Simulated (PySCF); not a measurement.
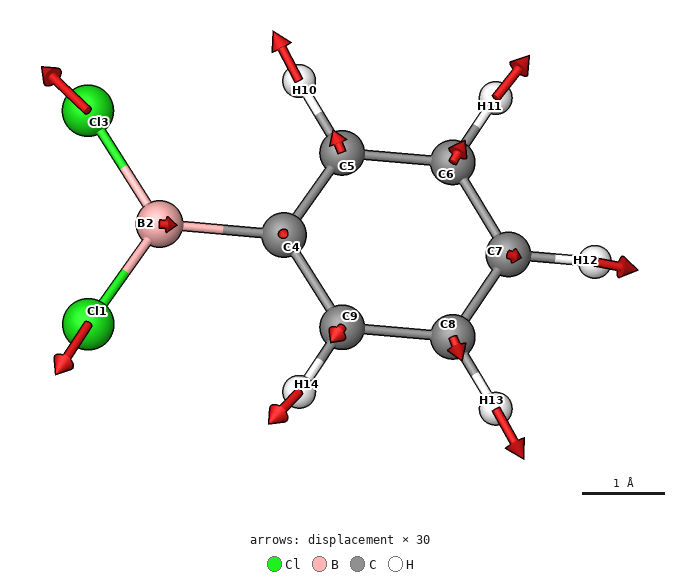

A relaxation of C6H5BCl2. The starting structure is drawn; red arrows show the displacements, magnified 30 times. The two geometries are superimposed by the best rigid fit.

A ball-and-stick model, seen at a tilt.

The start comes from GFN2-xTB.

All numbers below come from PBE0-D3(BJ)/def2-SVP geometry optimisation, gas phase in PySCF 2.14.0, density-fitted response routines. 

What did the optimiser do to the structure, and how much energy did it gain?

The atom that moves furthest after the best rigid fit is Cl3 (0.033 Å). Largest moves by element: Cl 0.033 Å, H 0.025 Å, C 0.012 Å, B 0.008 Å. Among the contacts that change: B2–Cl3 1.724 → 1.758 Å, C5–H10 1.080 → 1.093 Å, C5–C6 1.381 → 1.391 Å, C6–C7 1.386 → 1.395 Å. Over 6 geometry steps the energy falls by 1.35 kcal/mol. Largest force component: 1 eV/Å at the start, 0.01 eV/Å at the end.

The PBE0-D3(BJ)/def2-SVP geometry optimisation behind this (14 atoms in its input) took 98 s of wall time on one thread (processor not recorded).
